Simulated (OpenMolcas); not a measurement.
**C6H10V (V(C5H4Me)H3): a chain of runs**

Wanted: a series of 8 runs (ROHF/ANO-RCC-MB, CASSCF(1,5)/ANO-RCC-VDZP, CASPT2(1,5)/ANO-RCC-VDZP, SC-NEVPT2(1,5)/ANO-RCC-VDZP, MC-PDFT[tOPBE](1,5)/ANO-RCC-VDZP) of C6H10V (V(C5H4Me)H3). 

The calculation is run with OpenMolcas 26.06.

1 further run of the same task is left out (it didn't finish).

## 1. Starting point

C6H10V: 17 atoms, total charge 0, spin state doublet. As SMILES, `[H][V+]1234([H])([H])<-[cH]5[cH]->1[cH]->2[c-]->3(C)[cH]->45`. Geometry: a GFN2-xTB relaxation, a rough one for these elements and not checked as a minimum. This is one conformer, not always the lowest.

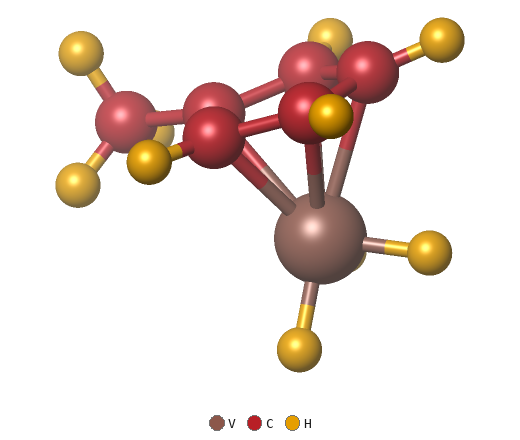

The structure, seen from a chosen angle (vanadium brown, carbon red, hydrogen amber).

## 2. A single-point energy at ROHF/ANO-RCC-MB (DKH2) (run 1)

Input file step1.inp:

```
* C6H10V Hartree-Fock
>>> EXPORT MOLCAS_PRINT=2

&GATEWAY
 COORD
 17
 angstrom
 V       -0.451870      -0.247740      -1.365260
 C        0.378550       0.495150       0.555950
 C        1.285620       1.678430       0.670760
 C       -1.031610       0.521640       0.575980
 C       -1.491230      -0.806720       0.520310
 C       -0.367880      -1.659960       0.486620
 C        0.781440      -0.860480       0.506180
 H        2.245540       1.477740       0.191370
 H        1.474840       1.903610       1.723900
 H        0.839090       2.564470       0.213850
 H       -1.647120       1.403690       0.728500
 H       -2.523200      -1.128640       0.609700
 H       -0.392660      -2.740090       0.533570
 H        1.801880      -1.213720       0.575840
 H        0.934650      -0.381350      -1.966590
 H       -0.928240       0.543010      -2.569290
 H       -0.907810      -1.549050      -1.991400
 BASIS=ANO-RCC-MB
 GROUP=NoSym

&SEWARD

&SCF
 UHF
 SPIN=2
 PRORBITALS=1 2

&RASSCF
 FILEORB=$Project.UnaOrb
 SPIN=2
 NACTEL=1 0 0
 INACTIVE=34
 RAS2=1
 OUTORBITALS=Canonical
 ORBLISTING=Nothing
```

Launch:

```bash
export MOLCAS_MEM=1860
pymolcas step1.inp > step1.log
```

Standard output, shortened:

```text
--- Start Module: gateway ---
[...]
--- Stop Module: gateway /rc=_RC_ALL_IS_WELL_ ---
[...]
      Basis functions           58
[...]
--- Start Module: scf ---
[...]
       Convergence after  32 Iterations
[...]
::    Total SCF energy                              -1180.8004407984
[...]
      Total spin, S                                     0.6095350036
[...]
--- Stop Module: scf /rc=_RC_ALL_IS_WELL_ ---
[...]
--- Start Module: rasscf ---
[...]
      Number of active orbitals                  1
[...]
      Spin quantum number                      0.5
[...]
      Active orbitals                            1
[...]
      Number of CSFs                             1
[...]
      Number of root(s) required                 1
[...]
      Convergence after 18 iterations
[...]
      printout of CI-coefficients larger than  0.05 for root  1
      energy=   -1180.795302
      conf/sym  1     Coeff  Weight
             1  u   1.00000 1.00000
      Natural orbitals and occupation numbers for root  1
      sym 1:   1.000000
      ************************************************************************************************************************
      *                                                    Final results                                                     *
[...]
::    RASSCF root number  1 Total energy:  -1180.79530213
[...]
      Total electronic charge=   69.000000
      Total            charge=   -0.000000
[...]
      Dipole Moment (debye):
      Origin of the operator (angstrom)=   -0.2064   -0.1452   -0.2385
                   X= -2.2211E-01               Y=  1.0201E+00               Z=  3.4046E+00           Total=  3.5611E+00
      Quadrupole Moment (debye*angstrom):
[...]
--- Stop Module: rasscf /rc=_RC_ALL_IS_WELL_ ---
[...]
```

Run time: 30 s. Hardware: 1 thread of AMD EPYC 7R43 (Zen 3), shared host; peak memory 0.41 GiB.

(Continued in part 2 of 3.)
